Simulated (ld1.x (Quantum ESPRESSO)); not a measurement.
**Pseudopotential generation for Lu: PAW, PBE**

Aim: build the potential from the settings below, then test how well it stands in for the atom: other configurations, scattering, ghost states and the plane-wave cutoff that it needs.

The numbers are computed with ld1.x (Quantum ESPRESSO) 7.5 (PBE, scalar-relativistic, spin-unpolarised reference atom).

## Step 1: The design

The settings as typed:

```json
{
  "element": "lutetium (Lu, Z = 71)",
  "type": "PAW",
  "frozen core": "[Kr] 4d10",
  "valence charge": "25",
  "reference configuration": "4f14 5s2 5p6 5d1 6s0 6p0 (charge +2)",
  "partial waves": "5s (bound): rcut 1.80, rcutus 2.30 bohr; 6s (bound, empty): rcut 1.80, rcutus 2.30 bohr; 5p (bound): rcut 2.15, rcutus 2.50 bohr; 6p (bound, empty): rcut 2.15, rcutus 2.50 bohr; 5d (bound): rcut 1.80, rcutus 2.35 bohr; 5d channel at -0.35 Ry: rcut 1.80, rcutus 2.35 bohr; 4f (bound): rcut 0.75, rcutus 0.95 bohr; 4f channel at 0.45 Ry: rcut 0.75, rcutus 0.95 bohr",
  "local potential": "all-electron potential smoothed inside 2.10 bohr (lloc = -1)",
  "core correction": "Bessel-smoothed model core inside 0.65 bohr",
  "augmentation charge": "PSQ, inside the norm-conserving radii"
}
```

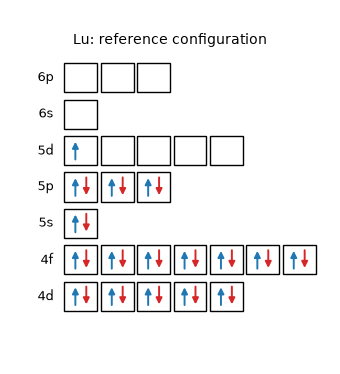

The outer shells as boxes. The arrows follow Hund's rule for the drawing; the calculation itself is spin-unpolarised.

The nodes and maxima of the atom's own shells, from an earlier all-electron run, set the scale for the radii.

All-electron outer shells of the reference configuration (PBE, scalar-relativistic, ld1.x):

| shell | level (eV) | outermost node (bohr) | outermost maximum (bohr) |
| --- | --- | --- | --- |
| 4p | -372.87 | 0.25 | 0.47 |
| 4d | -206.61 | 0.23 | 0.48 |
| 5s | -75.77 | 0.57 | 1.04 |
| 5p | -46.33 | 0.61 | 1.19 |
| 4f | -24.31 | – | 0.47 |
| 6s | -16.48 | 1.40 | 2.79 |
| 5d | -15.06 | 0.68 | 1.73 |
| 6p | -11.40 | 1.68 | 3.49 |

## Step 2: The generation run

Lu.in reads:

```
 &input
   title='Lu', zed=71., rel=1, dft='PBE', iswitch=3,
   config='[Xe] 4f14 5d1 6s0 6p0',
   nld=4, rlderiv=2.70, eminld=-8.0, emaxld=5.0, deld=0.04
 /
 &inputp
   pseudotype=3, lpaw=.true., tm=.true., lloc=-1, rcloc=2.10,
   nlcc=.true., new_core_ps=.true., rcore=0.65,
   which_augfun='PSQ', rmatch_augfun_nc=.true.,
   file_pseudopw='Lu.UPF', file_wfcaegen='ae.wfc', file_wfcncgen='nc.wfc', file_beta='beta', file_chi='chi', file_wfcusgen='us.wfc'
 /
8
5S  1  0   2.00   0.00  1.80  2.30  0.0
6S  2  0   0.00   0.00  1.80  2.30  0.0
5P  2  1   6.00   0.00  2.15  2.50  0.0
6P  3  1   0.00   0.00  2.15  2.50  0.0
5D  3  2   1.00   0.00  1.80  2.35  0.0
5D  3  2   0.00  -0.35  1.80  2.35  0.0
4F  4  3  14.00   0.00  0.75  0.95  0.0
4F  4  3   0.00   0.45  0.75  0.95  0.0
 &test
   configts(1)='4f14 5s2 5p6 5d1 6s0 6p0'
 /
```

Started as:

```
ld1.x < Lu.in > Lu.out
```

Output in Lu.out (without the banner and most projector matrices):

```text
     Program LD1 v.7.5
     --------------------------- All-electron run ----------------------------

     Lu
     scalar relativistic calculation

     atomic number is 71.00
     dft =PBE   lsd =0 sic =0 latt =0  beta=0.20 tr2=1.0E-14
     Exchange-correlation= PBE
                           (   1   4   3   4   0   0   0)
     mesh =1271 r(mesh) = 100.71756 a.u. xmin = -7.00 dx = 0.01250
     1 Ry =  13.60569312 eV, c = 137.03599908

     n l     nl                  e(Ry)          e(Ha)          e(eV)
     1 0     1S 1( 2.00)     -4649.6244     -2324.8122    -63261.3629
     2 0     2S 1( 2.00)      -792.3661      -396.1831    -10780.6904
     2 1     2P 1( 6.00)      -697.1369      -348.5684     -9485.0301
     3 0     3S 1( 2.00)      -180.4022       -90.2011     -2454.4973
     3 1     3P 1( 6.00)      -151.8303       -75.9151     -2065.7560
     4 0     4S 1( 2.00)       -36.7784       -18.3892      -500.3958
     4 1     4P 1( 6.00)       -27.4055       -13.7028      -372.8709
     3 2     3D 1(10.00)      -117.5544       -58.7772     -1599.4089
     5 0     5S 1( 2.00)        -5.5692        -2.7846       -75.7726
     5 1     5P 1( 6.00)        -3.4054        -1.7027       -46.3323
     4 2     4D 1(10.00)       -15.1855        -7.5927      -206.6091
     4 3     4F 1(14.00)        -1.7868        -0.8934       -24.3106
     5 2     5D 1( 1.00)        -1.1071        -0.5536       -15.0630
     6 0     6S 1( 0.00)        -1.2110        -0.6055       -16.4760
     6 1     6P 1( 0.00)        -0.8377        -0.4189       -11.3978

     final scf error:  4.5E-15 reached in  31 iterations

     Etot =  -29125.180370 Ry,  -14562.590185 Ha, -396268.266269 eV

     Ekin =   31829.343243 Ry,   15914.671622 Ha,  433060.276473 eV
     Encl =  -71703.115725 Ry,  -35851.557863 Ha, -975570.588519 eV
     Eh   =   11348.245265 Ry,    5674.122632 Ha,  154400.742555 eV
     Exc  =    -599.653153 Ry,    -299.826576 Ha,   -8158.696778 eV

     normalization and overlap integrals

     s(1S/1S) =  1.000000  <r> =   0.0193  <r2> =    0.0005  r(max) =   0.0121
     s(2S/2S) =  1.000000  <r> =   0.0818  <r2> =    0.0079  r(max) =   0.0689
     s(2P/2P) =  1.000000  <r> =   0.0729  <r2> =    0.0065  r(max) =   0.0564
     s(3S/3S) =  1.000000  <r> =   0.2126  <r2> =    0.0517  r(max) =   0.1969
     s(3P/3P) =  1.000000  <r> =   0.2123  <r2> =    0.0523  r(max) =   0.1920
     s(4S/4S) =  1.000000  <r> =   0.4779  <r2> =    0.2579  r(max) =   0.4437
     s(4P/4P) =  1.000000  <r> =   0.5078  <r2> =    0.2935  r(max) =   0.4664
     s(3D/3D) =  1.000000  <r> =   0.1925  <r2> =    0.0434  r(max) =   0.1572
     s(5S/5S) =  1.000000  <r> =   1.1706  <r2> =    1.5432  r(max) =   1.0380
     s(5P/5P) =  1.000000  <r> =   1.3880  <r2> =    2.1909  r(max) =   1.1910
     s(4D/4D) =  1.000000  <r> =   0.5475  <r2> =    0.3481  r(max) =   0.4782
     s(4F/4F) =  1.000000  <r> =   0.7219  <r2> =    0.6908  r(max) =   0.4664
     s(5D/5D) =  1.000000  <r> =   2.2679  <r2> =    6.0850  r(max) =   1.7329
     s(6S/6S) =  1.000000  <r> =   3.1254  <r2> =   10.9366  r(max) =   2.7866
     s(6P/6P) =  1.000000  <r> =   3.9082  <r2> =   17.0989  r(max) =   3.4897

     ------------------------ End of All-electron run ------------------------

     --------------------- Generating PAW atomic setup --------------------

      Generating local potential from pseudized AE potential:
      Matching radius rcloc =   2.1000

      Local pseudo, rcloc= 2.090 Estimated cut-off energy=     5.37 Ry

      Computing core charge for nlcc:

       r > 0.65 : true rho core
      Core charge pseudized with two Bessel functions
      Integrated core pseudo-charge :  27.36
      Wfc-us  5S rcutus= 2.310  Estimated cut-off energy=    10.86 Ry
      Wfc-us  6S rcutus= 2.310  Estimated cut-off energy=    22.29 Ry
      Wfc-us  5P rcutus= 2.490  Estimated cut-off energy=    14.07 Ry
      Wfc-us  6P rcutus= 2.490  Estimated cut-off energy=    26.59 Ry
      Wfc-us  5D rcutus= 2.369  Estimated cut-off energy=    20.37 Ry
      Wfc-us  5D rcutus= 2.369  Estimated cut-off energy=    23.98 Ry
      Wfc-us  4F rcutus= 0.939  Estimated cut-off energy=   178.94 Ry
      Wfc-us  4F rcutus= 0.939  Estimated cut-off energy=   206.18 Ry

     Required augmentation: PSQ   radius:    2.500000

     Q pseudized with Bessel functions
     Expected ecutrho=    1020.3794 due to l1=  3   l2=  3

     Estimated PAW energy =-1078.324964 Ryd

     The PAW screened D coefficients
    -0.06681     3.36760     0.00000     0.00000     0.00000     0.00000
     0.00000     0.00000
     3.36760     3.03813     0.00000     0.00000     0.00000     0.00000
     0.00000     0.00000
     0.00000     0.00000    -1.48640     0.96003     0.00000     0.00000
     0.00000     0.00000
     0.00000     0.00000     0.96003     0.63048     0.00000     0.00000
     0.00000     0.00000
     0.00000     0.00000     0.00000     0.00000    -0.17812    -0.12327
     0.00000     0.00000
     0.00000     0.00000     0.00000     0.00000    -0.12327    -0.07923
     0.00000     0.00000
     0.00000     0.00000     0.00000     0.00000     0.00000     0.00000
   -12.34639    -6.31503
     0.00000     0.00000     0.00000     0.00000     0.00000     0.00000
    -6.31503    -3.48175

     The PAW descreened D coefficients (US)
     1.34636     0.20067     0.00000     0.00000     0.00000     0.00000
     0.00000     0.00000
     0.20067    -2.25777     0.00000     0.00000     0.00000     0.00000
     0.00000     0.00000
     0.00000     0.00000     2.22147    -0.80255     0.00000     0.00000
     0.00000     0.00000
     0.00000     0.00000    -0.80255    -5.65490     0.00000     0.00000
     0.00000     0.00000
     0.00000     0.00000     0.00000     0.00000    -1.91263    -0.34200
     0.00000     0.00000
     0.00000     0.00000     0.00000     0.00000    -0.34200    -0.11745
     0.00000     0.00000
     0.00000     0.00000     0.00000     0.00000     0.00000     0.00000
    -7.86288    -3.46994
     0.00000     0.00000     0.00000     0.00000     0.00000     0.00000
    -3.46994    -1.66841

     ------------------- End of pseudopotential generation -------------------

     [... the all-electron block is printed once more ...]


     Computing logarithmic derivative in   2.70091
     Computing logarithmic derivative in   2.70091
     Computing the partial wave expansion
     R is outside the sphere for l=    0 j= 0.00
     R is outside the sphere for l=    0 j= 0.00
     R is outside the sphere for l=    1 j= 0.00
     R is outside the sphere for l=    1 j= 0.00
     R is outside the sphere for l=    2 j= 0.00
     R is outside the sphere for l=    2 j= 0.00
     R is outside the sphere for l=    3 j= 0.00
     R is outside the sphere for l=    3 j= 0.00

     ---------------------- Testing the pseudopotential ----------------------

     Lu
     scalar relativistic calculation

     atomic number is 71.00   valence charge is 25.00
     dft = SLA  PW   PBX  PBC   lsd =0 sic =0 latt =0  beta=0.20 tr2=1.0E-14
     mesh =1271 r(mesh) = 100.71756 xmin = -7.00 dx = 0.01250

     n l     nl             e AE (Ry)        e PS (Ry)    De AE-PS (Ry)
     4 3     4F   1(14.00)       -1.78679       -1.78680        0.00000
     1 0     5S   1( 2.00)       -5.56918       -5.56918        0.00000
     2 1     5P   1( 6.00)       -3.40536       -3.40536        0.00000
     3 2     5D   1( 1.00)       -1.10711       -1.10711        0.00000
     2 0     6S   1( 0.00)       -1.21097       -1.21097        0.00000
     3 1     6P   1( 0.00)       -0.83773       -0.83773       -0.00000

     eps = 2.5E-15  iter =  4

     Etot =  -29125.180370 Ry,  -14562.590185 Ha, -396268.266269 eV
     Etotps = -1078.324968 Ry,    -539.162484 Ha,  -14671.358601 eV

     Ekin =     982.504903 Ry,     491.252452 Ha,   13367.660203 eV
     Encl =   -1964.503778 Ry,    -982.251889 Ha,  -26728.435536 eV
     Ehrt =     503.327052 Ry,     251.663526 Ha,    6848.113416 eV
     Ecxc =    -599.653146 Ry,    -299.826573 Ha,   -8158.696684 eV
     (Ecc =    -120.150115 Ry,     -60.075058 Ha,   -1634.725598 eV)

     ---------------------- End of pseudopotential test ----------------------
```

Run time: 3 s. Hardware: 1 thread of Neoverse-V1, shared host. (Generation and the later configuration tests together.)

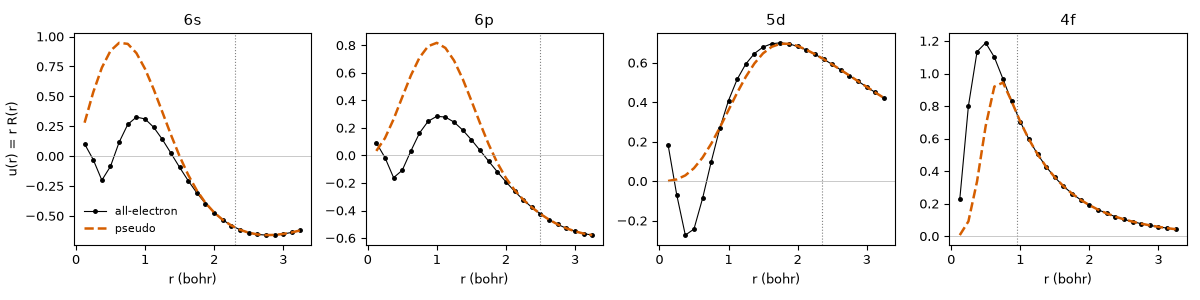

All-electron and pseudo partial waves (6s, 6p, 5d, 4f), with the matching radii dotted. The curves join 26 sampled radii, too few to resolve the innermost nodes.

(Part 1 of 2 ends here.)
